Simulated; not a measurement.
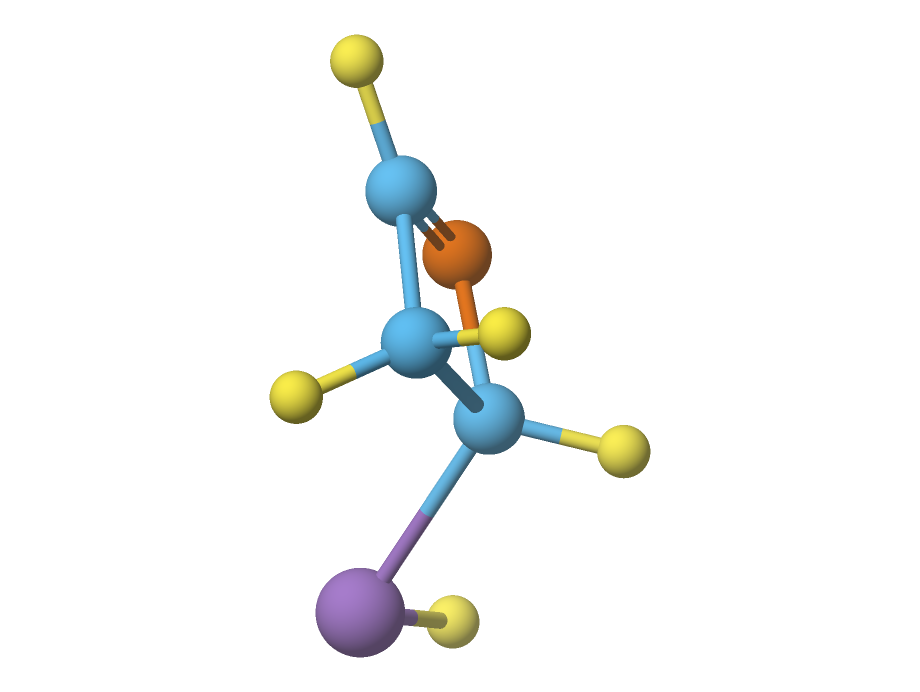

A ball-and-stick model of a molecule. Double and triple bonds are drawn as two and three sticks. Colours: selenium purple, carbon blue, nitrogen orange, hydrogen yellow.

Computed geometry: PBE0-D4/def2-TZVP optimisation.

Identify the structure.

The molecule is C3H5NSe. Its SMILES string is `[SeH][C@@H]1CC=N1`. Independent rings (smallest set): 1 of 4 members. Among its groups: imine. This geometry has C1 symmetry. Coordination, clear cases only: 1 Se bent; 1 C trigonal planar; 1 N bent.

The parts below concern this one geometry. Atoms keep their numbers from picture to picture.

## Levels of theory compared

Program: an electronic-structure code.

Compare HOMO–LUMO gap (eV) at these levels: B97M-V/def2-TZVPP; BHLYP-D4/def2-TZVPP; BLYP-D4/def2-TZVPP; HSE06 (plane-wave form)-D4/def2-TZVPP; PBE0-D4/def2-QZVPP; PBE0-D4/def2-SVP; r2SCAN-D4/def2-TZVPP; r2SCAN0-D4/def2-TZVPP; revPBE-D4/def2-TZVPP; ωB97M-V/def2-SVP; ωB97M-V/def2-TZVPP.

```json
{"level": "B97M-V/def2-TZVPP", "HOMO–LUMO gap (eV)": "4.50"}
{"level": "BHLYP-D4/def2-TZVPP", "HOMO–LUMO gap (eV)": "8.30"}
{"level": "BLYP-D4/def2-TZVPP", "HOMO–LUMO gap (eV)": "3.84"}
{"level": "HSE06 (plane-wave form)-D4/def2-TZVPP", "HOMO–LUMO gap (eV)": "5.33"}
{"level": "PBE0-D4/def2-QZVPP", "HOMO–LUMO gap (eV)": "6.07"}
{"level": "PBE0-D4/def2-SVP", "HOMO–LUMO gap (eV)": "6.19"}
{"level": "r2SCAN-D4/def2-TZVPP", "HOMO–LUMO gap (eV)": "4.31"}
{"level": "r2SCAN0-D4/def2-TZVPP", "HOMO–LUMO gap (eV)": "6.39"}
{"level": "revPBE-D4/def2-TZVPP", "HOMO–LUMO gap (eV)": "3.89"}
{"level": "ωB97M-V/def2-SVP", "HOMO–LUMO gap (eV)": "10.71"}
{"level": "ωB97M-V/def2-TZVPP", "HOMO–LUMO gap (eV)": "10.51"}
```

## Vibrations

Harmonic vibrations computed with RKS PBE0-D4/def2-TZVP at a stationary point of the same level.

> How many vibrational modes are there, and where do they lie?

24 modes: 154, 190, 255, 373, 583, 754, 852, 915, 929, 944, 1023, 1064, 1115, 1214, 1220, 1240, 1313, 1452, 1664, 2444, 3075, 3122, 3133, 3153 cm⁻¹.

## Dipole moment

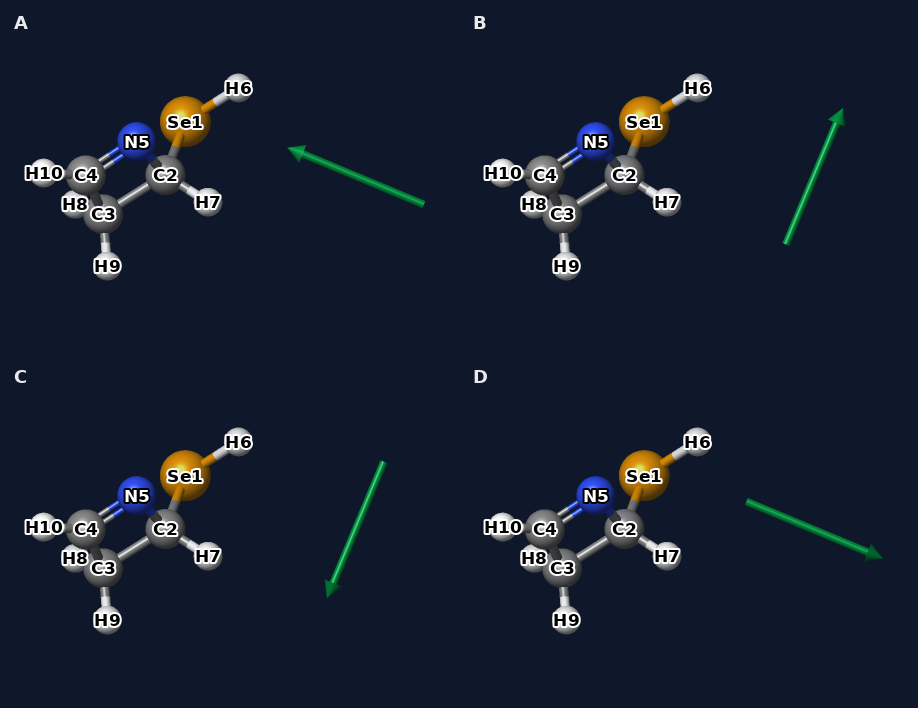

The same molecule four times, each with an arrow. Method: RKS r2SCAN-D4/def2-TZVPP.

> Which arrow points along the dipole moment, from the negative to the positive end?

C. The dipole moment is 2.28 D; it points from the side of H6 to the side of H9 (the outermost atoms at the two ends).

Run times: 13 timed runs behind this (inputs of 10 atoms) took 1.4 s to 2.7 min of wall time each (median 4.4 s), on 4 threads of Arm Neoverse V1 (where recorded). Of these: PBE0-D4/def2-SVP single point, 1.4 s; revPBE-D4/def2-TZVPP single point, 2 s; r2SCAN0-D4/def2-TZVPP single point, 4.4 s; B97M-V/def2-TZVPP single point, 8 s; wB97M-V/def2-TZVPP single point, 14 s; PBE0-D4/def2-TZVP vibrational analysis, 2.7 min. Each time covers all that its run computed. Some hosts were shared, so the times are rough. The program was a development build.
